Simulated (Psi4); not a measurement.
Single-point calculation of BF2

System: BF2, multiplicity 2.
Method: PBE/6-31G*, UKS (Psi4 1.11).

The geometry comes from this level: PBE0-D4/def2-TZVP.

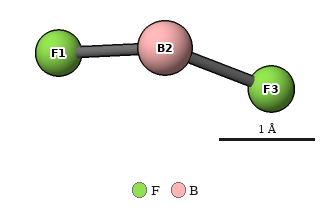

Figure 1. The structure as given in the input (ball-and-stick view, seen at an oblique angle; atoms are numbered from 1 in the order of the input). Bond lengths as drawn: B–F 1.31 Å.

### Key numbers

```csv
quantity,value
outcome,converged
total energy,−224.329629 hartree
basis functions,45
⟨S²⟩,0.752
dipole moment,0.06 D
hardware,"1 thread of Intel Xeon @ 2.50GHz (Skylake/Cascade Lake), 64 GiB of memory available, shared host"
wall time,4.5 s
peak memory,0.27 GiB
```

### Input (calc.py)
```python
import psi4

psi4.set_memory('1600 MB')
psi4.set_num_threads(1)
psi4.set_output_file('run.log', False)

mol = psi4.geometry("""
0 2
F      0.513100    -1.044300     0.160000
B      0.279000     0.240500     0.181300
F     -0.802900     0.738900    -0.354600
symmetry c1
""")

psi4.set_options({
    'basis': '6-31G*',
    'reference': 'uks',
    'scf_type': 'df',
    'guess': 'sap',
})

E = psi4.energy("PBE", molecule=mol)
print(f'total energy {E:.8f} hartree = {E * 27.211386:.5f} eV')
```

Launched with:
```bash
python calc.py
```

### The program's output
```
h
    h
    h

    -----------------------------------------------------------------------

    Memory:     1.5 GiB
    Threads:    1
                ecpint, einsums, f̶o̶r̶t̶e̶, gauxc, gcp, g̶d̶m̶a̶, geometric, g̶p̶u̶_̶d̶f̶c̶c̶,
                i̶n̶t̶e̶g̶r̶a̶t̶o̶r̶x̶x̶, i̶p̶i̶, libefp, m̶d̶i̶, m̶p̶2̶d̶, m̶r̶c̶c̶, ooo,
                o̶p̶e̶n̶f̶e̶r̶m̶i̶o̶n̶p̶s̶i̶4̶, pcmsolver, p̶s̶i̶4̶f̶o̶c̶k̶c̶i̶, p̶s̶i̶x̶a̶s̶,
                p̶y̶e̶i̶n̶s̶u̶m̶s̶, r̶e̶s̶p̶, s̶i̶m̶i̶n̶t̶, s̶n̶s̶m̶p̶2̶,
                v̶2̶r̶d̶m̶_̶c̶a̶s̶s̶c̶f̶

   => Loading Basis Set <=

    Name: 6-31G*
    Role: ORBITAL
    Keyword: BASIS

         ---------------------------------------------------------
                                   SCF
                              UKS Reference
                        1 Threads,   1525 MiB Core
         ---------------------------------------------------------

  ==> Geometry <==

    Molecular point group: c1
    Full point group: Cs

    Geometry (in Angstrom), charge = 0, multiplicity = 2:

       Center              X                  Y                   Z               Mass
    ------------   -----------------  -----------------  -----------------  -----------------
         F            0.587016332226    -0.985039904816    -0.000000000000    18.998403162730
         B            0.392063775423     0.306455755493    -0.000000000000    11.009305360000
         F           -0.814211733190     0.807453138041     0.000000000000    18.998403162730

  Running in c1 symmetry.

  Rotational constants: A =      4.79437  B =      0.34283  C =      0.31995 [cm^-1]
  Rotational constants: A = 143731.64409  B =  10277.70804  C =   9591.83227 [MHz]
  Nuclear repulsion =   55.302284297814481

  Charge       = 0
  Multiplicity = 2
  Electrons    = 23
  Nalpha       = 12
  Nbeta        = 11

  ==> Algorithm <==

  SCF Algorithm Type is DF.
  DIIS enabled.
  MOM disabled.
  Fractional occupation disabled.
  Guess Type is SAP.
  Energy threshold   = 1.00e-06
  Density threshold  = 1.00e-06
  Integral threshold = 1.00e-12

  ==> Primary Basis <==

  Basis Set: 6-31G*
    Blend: 6-31G*
    Number of shells: 18
    Number of basis functions: 45
    Number of Cartesian functions: 45
    Spherical Harmonics?: false
    Max angular momentum: 2

  ==> DFT Potential <==

   => LibXC <=

    Version 7.1.2

   => Composite Functional: PBE <=

    PBE GGA Exchange-Correlation Functional

    Deriv               =              1
    GGA                 =           TRUE
    Meta                =          FALSE

    Exchange Hybrid     =          FALSE
    MP2 Hybrid          =          FALSE

   => Exchange Functionals <=

    1.0000     XC_GGA_X_PBE

   => Correlation Functionals <=

    1.0000     XC_GGA_C_PBE

   => LibXC Density Thresholds  <==

    XC_GGA_C_PBE:  1.00E-12
    XC_GGA_X_PBE:  1.00E-15

   => Molecular Quadrature <=

    Radial Scheme          =       TREUTLER
    Pruning Scheme         =           NONE
    Nuclear Scheme         =       TREUTLER

    Blocking Scheme        =         OCTREE
    BS radius alpha        =              1
    Pruning alpha          =              1
    Radial Points          =             75
    Spherical Points       =            302
    Total Points           =          64952
    Total Blocks           =            545
    Max Points             =            256
    Max Functions          =             45
    Weights Tolerance      =       1.00E-15

   => Loading Basis Set <=

    Name: (6-31G* AUX)
    Role: JKFIT
    Keyword: DF_BASIS_SCF

  ==> Integral Setup <==

  DFHelper Memory: AOs need 0.005 GiB; user supplied 1.039 GiB.
  SCF_SUBTYPE=INCORE selected. In-core MEM_DF algorithm will be used.
  Using in-core AOs.

  ==> MemDFJK: Density-Fitted J/K Matrices <==

    J tasked:                   Yes
    K tasked:                    No
    wK tasked:                   No
    Memory [MiB]:              1064
    Algorithm:                 Core
    Schwarz Cutoff:           1E-12
    Mask sparsity (%):       0.0988
    Fitting Condition:        1E-10

   => Auxiliary Basis Set <=

  Basis Set: (6-31G* AUX)
    Blend: CC-PVDZ-JKFIT
    Number of shells: 72
    Number of basis functions: 243
    Number of Cartesian functions: 243
    Spherical Harmonics?: false
    Max angular momentum: 3

  Cached 100.0% of DFT collocation blocks in 0.078 [GiB].

  Minimum eigenvalue in the overlap matrix is 5.3076362842E-03.
  Reciprocal condition number of the overlap matrix is 9.7069280707E-04.
    Using symmetric orthogonalization.

  ==> Pre-Iterations <==

  ==> SAP guess <==

   => Molecular Quadrature <=

    Radial Scheme          =       TREUTLER
    Pruning Scheme         =           NONE
    Nuclear Scheme         =       TREUTLER

    Blocking Scheme        =         OCTREE
    BS radius alpha        =              1
    Pruning alpha          =              1
    Radial Points          =             75
    Spherical Points       =            302
    Total Points           =          64953
    Total Blocks           =            545
    Max Points             =            256
    Max Functions          =             45
    Weights Tolerance      =       1.00E-15

   -------------------------------------------------------
    Irrep   Nso     Nmo     Nalpha   Nbeta   Ndocc  Nsocc
   -------------------------------------------------------
     A         45      45      12      11      11       1
   -------------------------------------------------------
    Total      45      45      12      11      11       1
   -------------------------------------------------------

  ==> Iterations <==

                           Total Energy        Delta E     RMS |[F,P]|

   @DF-UKS iter   1:  -224.22051550069870   -2.24221e+02   1.21391e-02 DIIS/ADIIS
   @DF-UKS iter   2:  -224.21086476108511    9.65074e-03   1.39003e-02 DIIS/ADIIS
   @DF-UKS iter   3:  -224.31574448647393   -1.04880e-01   4.32487e-03 DIIS/ADIIS
   @DF-UKS iter   4:  -224.32893671163669   -1.31922e-02   9.46611e-04 DIIS/ADIIS
   @DF-UKS iter   5:  -224.32962748618439   -6.90775e-04   3.67085e-05 DIIS
   @DF-UKS iter   6:  -224.32962873925607   -1.25307e-06   4.22924e-06 DIIS
   @DF-UKS iter   7:  -224.32962875810375   -1.88477e-08   7.99347e-07 DIIS
  Energy and wave function converged.

  ==> Post-Iterations <==

   Electrons on quadrature grid:
      Nalpha   =   12.0000023478 ; deviation = 2.348e-06
      Nbeta    =   11.0000029979 ; deviation = 2.998e-06
      Ntotal   =   23.0000053457 ; deviation = 5.346e-06

   @Spin Contamination Metric:   1.758927050E-03
   @S^2 Expected:                7.500000000E-01
   @S^2 Observed:                7.517589271E-01
   @S   Expected:                5.000000000E-01
   @S   Observed:                5.000000000E-01

    Orbital Energies [Eh]
    ---------------------

    Alpha Occupied:

       1A    -24.308083     2A    -24.308040     3A     -6.629751
       4A     -1.144939     5A     -1.120194     6A     -0.518282
       7A     -0.479401     8A     -0.436295     9A     -0.431099
      10A     -0.381293    11A     -0.366420    12A     -0.189457

    Alpha Virtual:

      13A     -0.040749    14A      0.147635    15A      0.162316
      16A      0.347540    17A      0.355583    18A      0.494585
      19A      0.495785    20A      1.015017    21A      1.023502
      22A      1.059026    23A      1.061071    24A      1.080467
      25A      1.231245    26A      1.236189    27A      1.253301
      28A      1.285532    29A      1.495281    30A      1.575550
      31A      1.598876    32A      1.708260    33A      1.740558
      34A      1.768885    35A      1.808920    36A      1.859647
      37A      2.152770    38A      2.192992    39A      2.365012
      40A      2.615245    41A      2.961539    42A      3.214906
      43A      3.303481    44A      4.071340    45A      4.189300

    Beta Occupied:

       1A    -24.305833     2A    -24.305791     3A     -6.618357
       4A     -1.140348     5A     -1.115454     6A     -0.512258
       7A     -0.471792     8A     -0.430836     9A     -0.415261
      10A     -0.380290    11A     -0.362050

    Beta Virtual:

      12A     -0.090952    13A      0.001310    14A      0.162764
      15A      0.192497    16A      0.372044    17A      0.419948
      18A      0.510708    19A      0.524122    20A      1.019808
      21A      1.030859    22A      1.068729    23A      1.102257
      24A      1.134080    25A      1.241501    26A      1.244229
      27A      1.280038    28A      1.304576    29A      1.520127
      30A      1.589516    31A      1.608540    32A      1.714533
      33A      1.741093    34A      1.776834    35A      1.811155
      36A      1.877902    37A      2.198387    38A      2.205224
      39A      2.390337    40A      2.643989    41A      2.967540
      42A      3.226028    43A      3.342875    44A      4.078525
      45A      4.198363

    Final Occupation by Irrep:
              A
    DOCC [    11 ]
    SOCC [     1 ]
    NA   [    12 ]
    NB   [    11 ]

  @DF-UKS Final Energy:  -224.32962875810375

   => Energetics <=

    Nuclear Repulsion Energy =             55.3022842978144809
    One-Electron Energy =                -421.2163005182507618
    Two-Electron Energy =                 166.3571960300006367
    DFT Exchange-Correlation Energy =     -24.7728085676681182
    Empirical Dispersion Energy =           0.0000000000000000
    VV10 Nonlocal Energy =                  0.0000000000000000
    Total Energy =                       -224.3296287581037518

  UHF NO Occupations:
  HONO-2 :   10  A 1.9998081
  HONO-1 :   11  A 1.9993930
  HONO-0 :   12  A 1.0000000
  LUNO+0 :   13  A 0.0006070
  LUNO+1 :   14  A 0.0001919
  LUNO+2 :   15  A 0.0000704
  LUNO+3 :   16  A 0.0000045

Computation Completed

Properties will be evaluated at   0.000000,   0.000000,   0.000000 [a0]

Properties computed using the SCF density matrix

 Multipole Moments:

 ------------------------------------------------------------------------------------
     Multipole            Electronic (a.u.)      Nuclear  (a.u.)        Total (a.u.)
 ------------------------------------------------------------------------------------

 L = 1.  Multiply by 2.5417464519 to convert [e a0] to [Debye]
 Dipole X            :          0.1788838           -0.1595680            0.0193159
 Dipole Y            :          0.1397941           -0.1247259            0.0150682
 Dipole Z            :          0.0000000            0.0000000            0.0000000
 Magnitude           :                                                    0.0244980

 ------------------------------------------------------------------------------------

	total time  =          3 seconds =       0.05 minutes
```
